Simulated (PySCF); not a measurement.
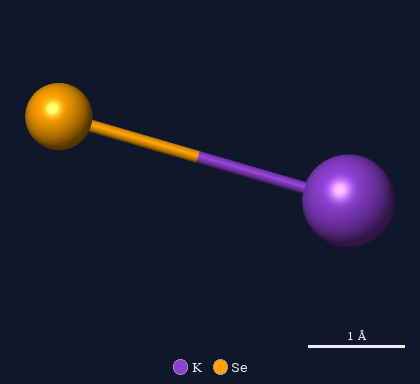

A diatomic species, drawn at its CCSD/3-21G (UHF) bond length. Charge 0, doublet. Singly occupied orbitals: π↑. Program: PySCF 2.14.0; non-relativistic.

Give the equilibrium distance, the harmonic wavenumber and the dissociation energy to ground-configuration atoms with CAM-B3LYP/3-21G (UKS); CCSD/3-21G (UHF); HF/3-21G (UHF); MP2/3-21G (UHF); PBE0/3-21G (UKS); SCS-MP2/3-21G (UHF); r2SCAN/3-21G (UKS).

The species is KSe.

```tsv
level	r_e (Å)	ω_e (cm⁻¹)	D_e (eV)
CAM-B3LYP/3-21G (UKS)	3.072	183	2.00
CCSD/3-21G (UHF)	3.167	172	1.45
HF/3-21G (UHF)	3.139	179	1.07
MP2/3-21G (UHF)	3.159	174	1.38
PBE0/3-21G (UKS)	3.086	178	2.02
SCS-MP2/3-21G (UHF)	3.159	174	1.38
r2SCAN/3-21G (UKS)	3.111	176	2.16
```
